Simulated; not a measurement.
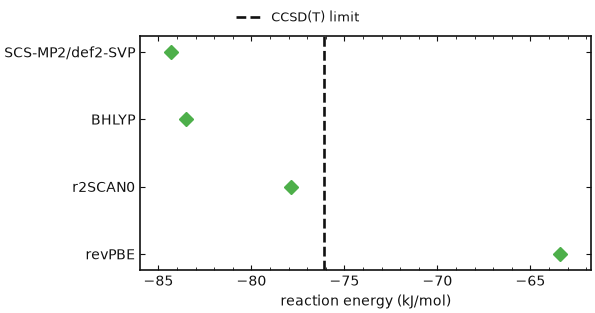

Electronic reaction energy of CH₇B₂NOS (CNBB(O)S) + BNH₄ (BN) → BH₃SO (OBS) + CH₈B₂N₂ (BNBNC) (SMILES in brackets) at several levels (functionals in def2-TZVPP unless a basis is named), isolated molecules at PBE0-D4 triple-zeta geometries, minima by their frequencies, no zero-point or thermal terms. The line is frozen-core CCSD(T) at the basis limit (MP2 extrapolated from triple and quadruple zeta, plus CCSD(T) less MP2 in a smaller set). The distance of SCS-MP2/def2-SVP to the limit includes basis error.

### Which level comes closest to the line (CCSD(T) limit), and which misses most?

Closest r2SCAN0 (−77.9 kJ/mol), against −76.1 kJ/mol; farthest revPBE (−63.4 kJ/mol).

### What range do the values span, the line included?

From −84.3 kJ/mol (SCS-MP2/def2-SVP) to −63.4 kJ/mol (revPBE).

Known limits of this run: one conformer of each flexible molecule.
